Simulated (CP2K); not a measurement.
## Inner-shell spectrum of 2-fluoropyridine

Wanted: line positions and strengths at the C K edge of 2-fluoropyridine.

Program: CP2K 2026.2. Level of theory: linear-response TDDFT with core-valence separation, all-electron GAPW. Results are calculated unless marked as measured.

### 1. The starting structure

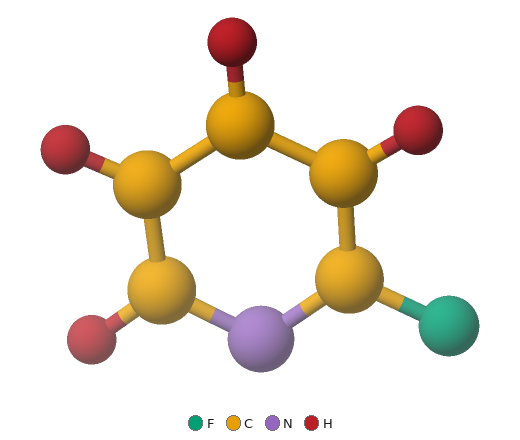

Start, viewed tilted; fluorine teal, carbon orange, nitrogen purple, hydrogen red.

Bond lengths: F1–C2 1.341 Å, C2–C3 1.385 Å, C3–C4 1.391 Å, C4–C5 1.391 Å, C5–C6 1.387 Å, C2–N7 1.349 Å, C6–N7 1.350 Å, C3–H8 1.083 Å, C4–H9 1.086 Å, C5–H10 1.085 Å, C6–H11 1.087 Å. Angles: F1–C2–C3 118.4°, F1–C2–N7 117.5°, C3–C2–N7 124.1°, C2–C3–C4 118.3°, C2–C3–H8 120.1°, C4–C3–H8 121.7°, C3–C4–C5 119.1°, C3–C4–H9 120.4°, C5–C4–H9 120.5°, C4–C5–C6 118.3°, C4–C5–H10 121.1°, C6–C5–H10 120.6°, C5–C6–N7 123.9°, C5–C6–H11 121.0°.

### 2. Geometry

The start structure is a rough guess, built from the bonding pattern.

File run.inp:

```
&GLOBAL
  PROJECT mol
  RUN_TYPE GEO_OPT
  PRINT_LEVEL LOW
  PREFERRED_DIAG_LIBRARY SCALAPACK
&END GLOBAL
&MOTION
  &GEO_OPT
    OPTIMIZER BFGS
    MAX_ITER 60
    MAX_FORCE 6.0E-4
    MAX_DR 6.0E-3
    RMS_DR 3.0E-3
  &END GEO_OPT
&END MOTION
&FORCE_EVAL
  &DFT
    BASIS_SET_FILE_NAME BASIS_MOLOPT_UZH
    POTENTIAL_FILE_NAME POTENTIAL_UZH
    CHARGE 0
    &MGRID
      CUTOFF 320
      REL_CUTOFF 40
    &END MGRID
    &SCF
      EPS_SCF 1.0E-6
      MAX_SCF 60
    &END SCF
    &XC
      &XC_FUNCTIONAL PBE
      &END XC_FUNCTIONAL
    &END XC
  &END DFT
  &SUBSYS
    &CELL
      ABC 12 12 12
      PERIODIC XYZ
    &END CELL
    &TOPOLOGY
      &CENTER_COORDINATES
      &END CENTER_COORDINATES
    &END TOPOLOGY
    &COORD
      F     2.627300   -0.873200   -0.080600
      C     1.328500   -0.542300   -0.045400
      C     0.992600    0.799500    0.021900
      C    -0.355500    1.139900    0.058200
      C    -1.309600    0.128100    0.026000
      C    -0.872600   -1.186600   -0.041600
      N     0.428000   -1.546300   -0.078200
      H     1.770200    1.552700    0.044900
      H    -0.658600    2.181600    0.111100
      H    -2.369600    0.356900    0.052800
      H    -1.580800   -2.010200   -0.069000
    &END COORD
    &KIND F
      BASIS_SET TZV2P-MOLOPT-PBE-GTH-q7
      POTENTIAL GTH-PBE-q7
    &END KIND
    &KIND C
      BASIS_SET TZV2P-MOLOPT-PBE-GTH-q4
      POTENTIAL GTH-PBE-q4
    &END KIND
    &KIND N
      BASIS_SET TZV2P-MOLOPT-PBE-GTH-q5
      POTENTIAL GTH-PBE-q5
    &END KIND
    &KIND H
      BASIS_SET TZV2P-MOLOPT-PBE-GTH-q1
      POTENTIAL GTH-PBE-q1
    &END KIND
  &END SUBSYS
&END FORCE_EVAL
```

Command:

```bash
$ OMP_NUM_THREADS=2 cp2k.psmp -i run.inp -o run.out
```

Numbers of over 12 decimals in the logs are rounded to 6 here.

Output:

```text
 [... set-up and first SCF ...]
    18 DIIS/Diag.  0.57E-06    0.9     0.00000099       -64.9931153610 -4.68E-12
  *** SCF run converged in    18 steps ***
  Electronic density on regular grids:        -36.0000009422       -0.0000009422
  Core density on regular grids:               35.9999999978       -0.0000000022
  Total charge density on r-space grids:       -0.0000009444
  Total charge density g-space grids:          -0.0000009444
  Overlap energy of the core charge distribution:               2.63325e-06
[...]
Total charge density on r-space grids:       -0.0000008201
  Total charge density g-space grids:          -0.0000008201
  Overlap energy of the core charge distribution:               2.37782e-06
  Self energy of the core charge distribution:               -161.484587
  Core Hamiltonian energy:                                     48.150384
  Hartree energy:                                              65.611570
  Exchange-correlation energy:                                -17.272160
  Total energy:                                               -64.994791
 ENERGY| Total FORCE_EVAL ( QS ) energy [hartree]            -64.994791
```

It took 2.2 min on 2 threads of Arm Neoverse V1, shared host; peak memory 0.99 GiB.

The optimisation converged. Bond lengths (Å): F1–C2 1.364, C2–C3 1.397, C2–N7 1.318, C3–C4 1.393, C4–C5 1.400, C5–C6 1.394, C6–N7 1.351, C–H 1.088 to 1.092.

### 3. C K edge, PBEh(45%), aug-cc-pVDZ

One atom of each bonding pattern is excited: C2 (bonded to C, F and N), C3 (bonded to 2 C and H), C4 (bonded to 2 C and H), C5 (bonded to 2 C and H) and C6 (bonded to C, N and H).

File run.inp:

```
&GLOBAL
  PROJECT mol
  RUN_TYPE ENERGY
  PRINT_LEVEL LOW
  PREFERRED_DIAG_LIBRARY SCALAPACK
&END GLOBAL
&FORCE_EVAL
  &DFT
    BASIS_SET_FILE_NAME EMSL_BASIS_SETS
    POTENTIAL_FILE_NAME POTENTIAL
    AUTO_BASIS RI_XAS MEDIUM
    CHARGE 0
    &MGRID
      CUTOFF 300
      REL_CUTOFF 50
      NGRIDS 5
    &END MGRID
    &QS
      METHOD GAPW
    &END QS
    &POISSON
      PERIODIC NONE
      PSOLVER WAVELET
    &END POISSON
    &SCF
      SCF_GUESS ATOMIC
      EPS_SCF 1.0E-07
      MAX_SCF 60
    &END SCF
    &XC
      &XC_FUNCTIONAL
        &HYB_GGA_XC_PBEH
          _BETA 0.45
        &END HYB_GGA_XC_PBEH
      &END XC_FUNCTIONAL
      &HF
        FRACTION 0.45
        &MEMORY
          MAX_MEMORY 6000
        &END MEMORY
      &END HF
    &END XC
    &XAS_TDP
      &DONOR_STATES
        DEFINE_EXCITED BY_INDEX
        ATOM_LIST 2 3 4 5 6
        STATE_TYPES 1s 1s 1s 1s 1s
        N_SEARCH 7
        LOCALIZE
      &END DONOR_STATES
      TAMM_DANCOFF T
      N_EXCITED 30
      GRID C 150 200
      &KERNEL
        RI_REGION 3
        &XC_FUNCTIONAL
          &HYB_GGA_XC_PBEH
            _BETA 0.45
          &END HYB_GGA_XC_PBEH
        &END XC_FUNCTIONAL
        &EXACT_EXCHANGE
          FRACTION 0.45
        &END EXACT_EXCHANGE
      &END KERNEL
    &END XAS_TDP
    &LOCALIZE
    &END LOCALIZE
  &END DFT
  &SUBSYS
    &CELL
      ABC 13 13 13
      PERIODIC NONE
    &END CELL
    &TOPOLOGY
      &CENTER_COORDINATES
      &END CENTER_COORDINATES
    &END TOPOLOGY
    &COORD
      F     2.617517   -0.902338   -0.071638
      C     1.301478   -0.546226   -0.041227
      C     0.997923    0.815540    0.024724
      C    -0.353735    1.149844    0.057892
      C    -1.310117    0.128113    0.024271
      C    -0.868725   -1.192526   -0.044762
      N     0.436515   -1.539598   -0.078674
      H     1.790726    1.560462    0.047050
      H    -0.656317    2.195574    0.108723
      H    -2.375280    0.351251    0.049996
      H    -1.579985   -2.020097   -0.076354
    &END COORD
    &KIND F
      BASIS_SET aug-cc-pVDZ
      POTENTIAL ALL
    &END KIND
    &KIND C
      BASIS_SET aug-cc-pVDZ
      POTENTIAL ALL
    &END KIND
    &KIND N
      BASIS_SET aug-cc-pVDZ
      POTENTIAL ALL
    &END KIND
    &KIND H
      BASIS_SET aug-cc-pVDZ
      POTENTIAL ALL
    &END KIND
  &END SUBSYS
&END FORCE_EVAL
```

Output:

```text
[banner, memory and clock lines left out]
 [... set-up lines ...]
 [... banner ...]
 TOTAL NUMBERS AND MAXIMUM NUMBERS
  Total number of            - Atomic kinds:                                   4
                             - Atoms:                                         11
                             - Shell sets:                                    76
                             - Shells:                                        83
                             - Primitive Cartesian functions:                147
                             - Cartesian basis functions:                    211
                             - Spherical basis functions:                    197
  Maximum angular momentum of the orbital basis functions:                     2
 SCF PARAMETERS         Density guess:                                    ATOMIC
                        max_scf:                                              60
                        max_scf_history:                                       0
                        max_diis:                                              4
                        eps_scf:                                        1.00E-07
                        eps_scf_history:                                0.00E+00
                        eps_diis:                                       1.00E-01
                        eps_eigval:                                     1.00E-05
                        level_shift [a.u.]:                             0.000000
                        Mixing method:                           DIRECT_P_MIXING
                        No outer SCF
 Extrapolation method: initial_guess
 Number of electrons:                                                         50
 Number of occupied orbitals:                                                 25
 Number of molecular orbitals:                                                25
 Number of orbital functions:                                                197
 Number of independent orbital functions:                                    197
 SCF WAVEFUNCTION OPTIMIZATION
  Step     Update method      Time    Convergence         Total energy    Change
     1 P_Mix/Diag. 0.40E+00   18.1     1.34627705      -349.2611206453 -3.49E+02
     2 P_Mix/Diag. 0.40E+00    2.9     0.79443554      -348.2031159522  1.06E+00
     3 P_Mix/Diag. 0.40E+00    2.9     0.46788424      -347.7155560505  4.88E-01
     4 P_Mix/Diag. 0.40E+00    2.9     0.27712309      -347.4789275763  2.37E-01
     5 P_Mix/Diag. 0.40E+00    2.9     0.16945650      -347.3577204330  1.21E-01
     6 P_Mix/Diag. 0.40E+00    2.9     0.10603642      -347.2927049166  6.50E-02
     7 P_Mix/Diag. 0.40E+00    2.9     0.06633779      -347.2565656257  3.61E-02
     8 DIIS/Diag.  0.20E-02    2.9     0.07040088      -347.2359557073  2.06E-02
     9 DIIS/Diag.  0.19E-03    2.9     0.00019775      -347.2066739242  2.93E-02
    10 DIIS/Diag.  0.14E-03    2.9     0.00061836      -347.2066740056 -8.13E-08
    11 DIIS/Diag.  0.10E-03    2.9     0.00015447      -347.2066740472 -4.16E-08
    12 DIIS/Diag.  0.96E-05    2.9     0.00003096      -347.2066740716 -2.44E-08
    13 DIIS/Diag.  0.37E-05    2.9     0.00001139      -347.2066740718 -2.74E-10
    14 DIIS/Diag.  0.30E-05    2.9     0.00000192      -347.2066740719 -4.65E-11
    15 DIIS/Diag.  0.22E-05    2.9     0.00000164      -347.2066740719 -4.15E-12
    16 DIIS/Diag.  0.25E-06    2.9     0.00000039      -347.2066740719 -3.35E-12
    17 DIIS/Diag.  0.37E-06    2.9     0.00000018      -347.2066740719  1.14E-13
    18 DIIS/Diag.  0.60E-07    2.9     0.00000001      -347.2066740719 -3.98E-13
  *** SCF run converged in    18 steps ***
  Electronic density on regular grids:        -35.7465896304       14.2534103696
  Core density on regular grids:               50.0000000000       -0.0000000000
  Hard and soft densities (Lebedev):         -247.2501811180     -232.9967714726
  Total Rho_soft + Rho1_hard - Rho1_soft      -49.9999992758
  Total charge density (r-space):               0.0000007242
  Total Rho_soft + Rho0_soft (g-space):         0.0000005733
  Overlap energy of the core charge distribution:               9.39362e-06
  Self energy of the core charge distribution:               -303.568595
  Core Hamiltonian energy:                                    -47.063975
  Hartree energy:                                              98.181395
  Exchange-correlation energy:                                 -9.787844
  Hartree-Fock Exchange energy:                               -19.779586
  GAPW| Exc from hard and soft atomic rho1:                   -16.015610
  GAPW| local Eh = 1 center integrals:                        -49.172469
  Total energy:                                              -347.206674
  !===========================================================================!
  !                              XAS TDP                                      !
  !    Starting TDDFPT driven X-rays absorption spectroscopy calculations     !
  !===========================================================================!
  # Create and initialize the XAS_TDP environment
 LOCALIZE| The spread relative to a set of orbitals is computed
 LOCALIZE| Orbitals to be localized: Those with index between          1 and        7
 LOCALIZE| Spread defined by the Berry phase operator
[...]
[... set-up lines ...]
  XAS_TDP| Exact Exchange Kernel: Yes
  EXACT_EXCHANGE| Scale: 0.450
  EXACT_EXCHANGE| Potential : Coulomb
  EXACT_EXCHANGE| EPS_SCREENING: 1.0E-08
  XAS_TDP| Overlap matrix occupation:  1.00
  # Localizing core orbitals for better identification
    Spread Functional     sum_in -w_i ln(|z_in|^2)    sum_in w_i(1-|z_in|^2)
                          sum_in w_i(1-|z_in|^2)/n
    Initial Spread (Berry) :                 0.6245796499        0.6239326002
                                             0.0891332286
    Localization by iterative Jacobi rotation
    Localization  for spin   1 converged in      2 iterations
    Spread Functional     sum_in -w_i ln(|z_in|^2)    sum_in w_i(1-|z_in|^2)
                          sum_in w_i(1-|z_in|^2)/n
    Total Spread (Berry) :                   0.6048428094        0.6042412339
                                             0.0863201763
  # Diagonalize localized MOs wrt the KS matrix in the subspace of each excited
    atom for better donor state identification.
  # Assign the relevant subset of the    7  lowest energy MOs to excited atoms
                    Associated    Associated        Distance to   MO spread (Ang^2)
  Spin  MO index    atom index     atom kind    MO center (Ang)   -w_i ln(|z_ij|^2)
     1         3             2             C          1.349E-04           2.755E-02
     1         4             6             C          7.317E-05           2.756E-02
     1         5             4             C          7.893E-06           2.756E-02
     1         6             3             C          2.856E-05           2.757E-02
     1         7             5             C          1.201E-05           2.757E-02
  # Integrating the xc kernel on the atomic grids ...
      Excited atom, natoms in RI_REGION:
                 2                    8
                 3                    9
                 4                    9
                 5                    9
                 6                    8
  # Computing the RI 3-center Coulomb integrals ...
  # Computing the RI 3-center Exchange integrals for batch    1(/   3) of 2 atoms of kind: C
  # Start of calculations for donor state of type 1s for atom   4 of kind C
    The following localized MO(s) have been associated with the donor state(s)
    based on the overlap with the components of a minimal STO basis:
                                             Spin   MO index     overlap(sum)
                                                1          5          0.97987
    The next best overlap for spin 1 is 0.00000 for MO with index    1
    Mulliken population analysis retricted to the associated MO(s) yields:
                                                  Spin  MO index     charge
                                                     1         5      0.978
    Calculations done:
    First singlet XAS excitation energy (eV):                281.217428
  # Start of calculations for donor state of type 1s for atom   5 of kind C
    The following localized MO(s) have been associated with the donor state(s)
    based on the overlap with the components of a minimal STO basis:
                                             Spin   MO index     overlap(sum)
                                                1          7          0.98023
    The next best overlap for spin 1 is 0.00000 for MO with index    1
    Mulliken population analysis retricted to the associated MO(s) yields:
                                                  Spin  MO index     charge
                                                     1         7      0.979
    Calculations done:
    First singlet XAS excitation energy (eV):                281.627259
  # Computing the RI 3-center Exchange integrals for batch    2(/   3) of 1 atoms of kind: C
  # Start of calculations for donor state of type 1s for atom   6 of kind C
    The following localized MO(s) have been associated with the donor state(s)
    based on the overlap with the components of a minimal STO basis:
                                             Spin   MO index     overlap(sum)
                                                1          4          0.98594
    The next best overlap for spin 1 is 0.00000 for MO with index    1
    Mulliken population analysis retricted to the associated MO(s) yields:
                                                  Spin  MO index     charge
                                                     1         4      0.985
    Calculations done:
    First singlet XAS excitation energy (eV):                281.722797
  # Computing the RI 3-center Exchange integrals for batch    3(/   3) of 2 atoms of kind: C
  # Start of calculations for donor state of type 1s for atom   2 of kind C
    The following localized MO(s) have been associated with the donor state(s)
    based on the overlap with the components of a minimal STO basis:
                                             Spin   MO index     overlap(sum)
                                                1          3          0.99040
    The next best overlap for spin 1 is 0.00000 for MO with index    1
    Mulliken population analysis retricted to the associated MO(s) yields:
                                                  Spin  MO index     charge
                                                     1         3      0.990
    Calculations done:
    First singlet XAS excitation energy (eV):                283.898206
  # Start of calculations for donor state of type 1s for atom   3 of kind C
    The following localized MO(s) have been associated with the donor state(s)
    based on the overlap with the components of a minimal STO basis:
                                             Spin   MO index     overlap(sum)
                                                1          6          0.98234
    The next best overlap for spin 1 is 0.00000 for MO with index    1
    Mulliken population analysis retricted to the associated MO(s) yields:
                                                  Spin  MO index     charge
                                                     1         6      0.981
    Calculations done:
    First singlet XAS excitation energy (eV):                281.518015
  !===========================================================================!
  !     End of TDDFPT driven X-rays absorption spectroscopy calculations      !
  !===========================================================================!
 ENERGY| Total FORCE_EVAL ( QS ) energy [hartree]           -347.206674
```

The job ended after 93 s (2 threads; peak memory 2.1 GiB; 2.8 min of CPU time).

197 basis functions. The leading line of an atom is its first one with 35 % of the strongest within 2.5 eV of its lowest line over the strength cut. The first lines with a strength over 0.0015, states within 0.01 eV together:

```csv
atom,energy (eV),states,"strength, one atom"
"C2 (bonded to C, F and N)",283.90,1,0.0645
,287.48,1,0.0459
,288.98,1,0.0041
,289.76,1,0.0066
,289.85,1,0.0019
,290.24,1,0.0052
,290.68,1,0.0029
C3 (bonded to 2 C and H),281.52,1,0.0461
,283.26,1,0.0022
,284.70,1,0.0112
,285.74,1,0.0044
,286.29,1,0.0028
,286.39,1,0.0046
,287.40,1,0.0055
C4 (bonded to 2 C and H),281.22,1,0.0559
,284.83,1,0.0124
,286.21,1,0.0028
,286.65,1,0.0039
,287.43,1,0.0026
,287.74,1,0.0033
,287.76,1,0.0034
C5 (bonded to 2 C and H),281.63,1,0.0510
,284.40,1,0.0116
,285.78,1,0.0022
,286.15,1,0.0038
,286.87,1,0.0019
,287.29,1,0.0044
,287.31,1,0.0034
"C6 (bonded to C, N and H)",281.72,1,0.0569
,285.53,1,0.0116
,286.47,1,0.0033
,287.18,1,0.0036
,287.79,1,0.0027
,288.34,1,0.0078
,288.53,2,0.0037
```

On this uncorrected scale the thresholds (GW2X ionisation energy less its shift, from the run below) lie at C2 289.5, C3 286.8, C4 287.1, C5 286.6 and C6 287.5 eV; lines above them are discretised continuum.

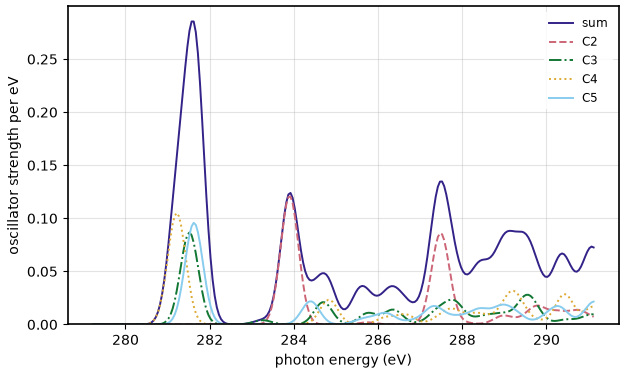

The C K spectrum of all atoms, Gaussian full width 0.5 eV.

[end of part 1 of 3]

[Banner, clock and machine lines of the logs are left out without a mark of their own.]

[Logs are printed without paths, hosts, clocks, repeated set-up lines and the standing remarks that a program may print on its own settings, such as how far it seeks lower states.]

[Hosts, paths, dates, database ids (printed as entryN), source tags and the programs' standing remarks are cut or masked in the printed files.]
